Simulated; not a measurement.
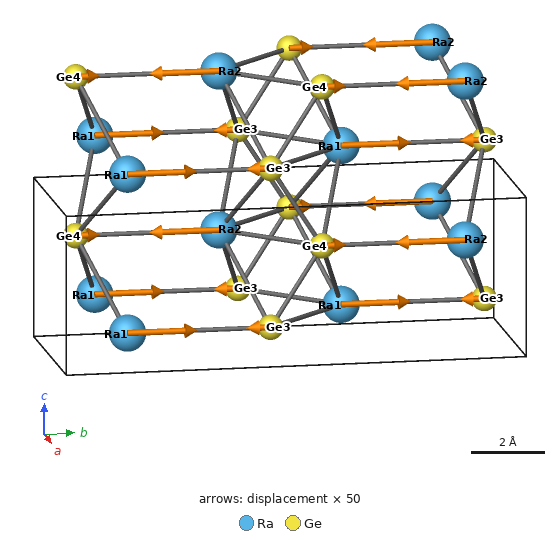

A relaxation of solid RaGe (built on the CrB type) (coarse preliminary run). The starting structure is drawn; orange arrows show the displacements (the part carried along by the change of the cell is left out), 50 times their true length.

A ball-and-stick model of the conventional cell (2 times the calculation's cell), repeated 1 × 1 × 2 with one cell outlined, seen slightly off an axis. Lengths and directions refer to the drawn axes.

Case: volume 36.166 Å^3/atom.

Level of theory: DFT PBEsol, scalar-relativistic, plane waves, PAW. Settings: plane-wave cutoff 600 eV; k-point mesh 4 × 4 × 4; occupations gaussian; smearing width 0.05 eV; no spin polarisation; cell relaxed at fixed volume; force threshold 0.04 eV/Å; at most 40 steps.

### Which element moves most?

Radium: up to 0.039 Å, against 0.014 Å for germanium.

### Describe the change and its energy.

The largest moves relative to the cell, 0.039 Å, are those of Ra1 and Ra2. Ra1 goes along +b. Largest moves by element: Ra 0.039 Å, Ge 0.014 Å. The drawn cell changes at constant volume: a 4.978 → 4.997 Å (+0.4 %), b 12.922 → 12.878 Å (−0.3 %), c 4.498 → 4.496 Å (0.0 %). Among the contacts that change: Ra1–Ge3 4.022 → 3.955 Å, Ra1–Ge3 (another image) 3.485 → 3.523 Å, Ra1–Ge4 3.499 → 3.511 Å, Ge3–Ge4 2.673 → 2.684 Å. The space group stays Cmcm (No. 63). After 1 accepted move (2 points after the start) the energy has fallen by 9.5 meV per cell of the calculation. Largest force component: 0.16 eV/Å at the start, 0.019 eV/Å at the end. Pressure: −0.48 GPa at the start and −0.87 GPa at the end. The SCF was repeated once at an unchanged geometry on a basis and grid sized afresh for the cell, which shifted the energy by less than 0.05 meV per cell of the calculation at most.

Run time: a run of the PBEsol fixed-volume relaxation behind this (4 atoms in its input) took 15 s (wall time) on 4 threads (processor not recorded). The program was a development build.
